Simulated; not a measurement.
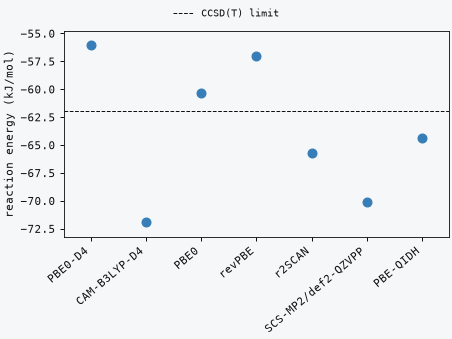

Electronic reaction energy of CH₆BGaTe (C[B]([GaH2])[TeH]) + NH₃ (N) → GaNH₄ ([NH2][GaH2]) + CH₅BTe (CB[TeH]) (SMILES in brackets) at several levels (functionals in def2-TZVPP unless a basis is named), isolated molecules at PBE0-D4 triple-zeta geometries, minima by their frequencies, no zero-point or thermal terms. The line is frozen-core CCSD(T) at the basis limit (MP2 extrapolated from triple and quadruple zeta, plus CCSD(T) less MP2 in a smaller set). PBE-QIDH holds a correlation term that converges slowly with the basis, so part of the distance to the limit is basis error. No dispersion term is added to PBE0, revPBE, r2SCAN and PBE-QIDH. The distance of SCS-MP2/def2-QZVPP to the limit includes basis error. Core potentials past Kr.

Q: Which level comes closest to the line (CCSD(T) limit), and which misses most?

A: Closest PBE0 (−60.4 kJ/mol), against −62.0 kJ/mol; farthest CAM-B3LYP-D4 (−71.9 kJ/mol).

Q: What do zero-point energy and temperature add?

A: Zero-point change −0.5 kJ/mol; at 298.15 K and 1 bar the CCSD(T) limit plus thermal terms gives an enthalpy of reaction of −66.8 and a free energy of −64.3 kJ/mol (harmonic PBE0-D4 modes, ideal gas).

Caveats: no scalar relativity up to krypton; outer-core shells are correlated without core-valence functions, which makes the correlated values less sure; spin-orbit coupling is left out, and with Te it can shift these values.
